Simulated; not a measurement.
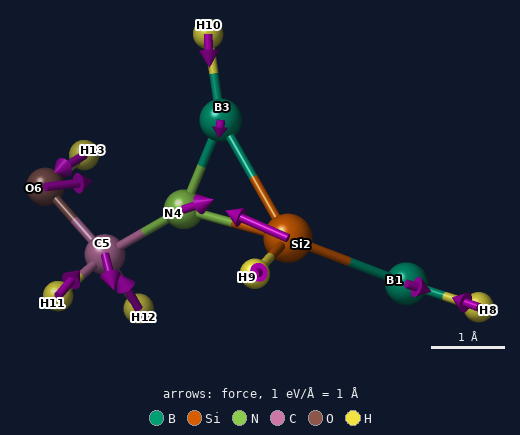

Starting geometry of CH$_{7}$B$_{2}$NOSi with the computed forces as purple arrows. A ball-and-stick model, seen at a tilt.

The start comes from PBE-D4/def2-SVP.

Theory: RKS PBE0-D4/def2-TZVP.

The input:
```yaml
crystal:
  periodic: [false, false, false]
  atoms:
    - {symbol: B, position_ang: [-2.620005, -0.305086, -0.414215]}
    - {symbol: Si, position_ang: [-0.936615, 0.372937, -1.136590]}
    - {symbol: B, position_ang: [0.210805, 1.514636, 0.056424]}
    - {symbol: N, position_ang: [0.549851, 0.200351, -0.079194]}
    - {symbol: C, position_ang: [1.543999, -0.767771, 0.356391]}
    - {symbol: O, position_ang: [2.492844, -0.220289, 1.219118]}
    - {symbol: H, position_ang: [-2.662634, -0.655237, 0.751189]}
    - {symbol: H, position_ang: [-3.654570, -0.268635, -1.052916]}
    - {symbol: H, position_ang: [-0.575983, 0.316212, -2.597052]}
    - {symbol: H, position_ang: [0.548726, 2.533612, 0.603448]}
    - {symbol: H, position_ang: [2.093067, -1.140115, -0.535723]}
    - {symbol: H, position_ang: [0.995267, -1.637655, 0.797092]}
    - {symbol: H, position_ang: [2.035750, 0.022141, 2.047029]}
basis:
  gaussian: {orbitals: def2-TZVP}
hamiltonian: {xc: pbe0, dispersion: d4}
relax: {f_tol: 0.005, max_steps: 150}
```

Command:
```bash
dft run in.yaml --threads 4 --pin off --events-out ev --progress --plain --max-ram 10444MiB
```

Is this structure relaxed? If not, where do the atoms go?

Answer. It isn't relaxed: the largest force vector, on Si2, is 0.98 eV/Å. The final displacements follow the starting forces only in part (cosine between the two patterns 0.45). Over 8 accepted moves (9 points after the start) the energy falls by 1.74 kcal/mol. The largest force component goes from 0.91 to 0.0036 eV/Å. The line search rejected the trial step at point 4 of the run, counted from 0. H10 moves most after the best rigid fit: 0.074 Å. By element the largest moves are H 0.074 Å, Si 0.038 Å, O 0.033 Å, C 0.028 Å, N 0.018 Å, B 0.017 Å. Some distances before and after: Si2–N4 1.832 → 1.782 Å, Si2–B3 2.011 → 1.969 Å, B1–H7 1.218 → 1.197 Å, C5–H12 1.119 → 1.099 Å. Among the angles between lasting bonds that change: Si2–B3–H10 155.4° → 158.8°, B1–Si2–H9 123.5° → 120.5°, N4–B3–H10 142.2° → 139.7°. Cost: 27 s on 4 threads of INTEL XEON PLATINUM 8581C @ 2.10GHz, with other jobs on the host.

Hardware: 4 threads of Intel Xeon Platinum 8581C. The machine was shared, and the program was a development build.
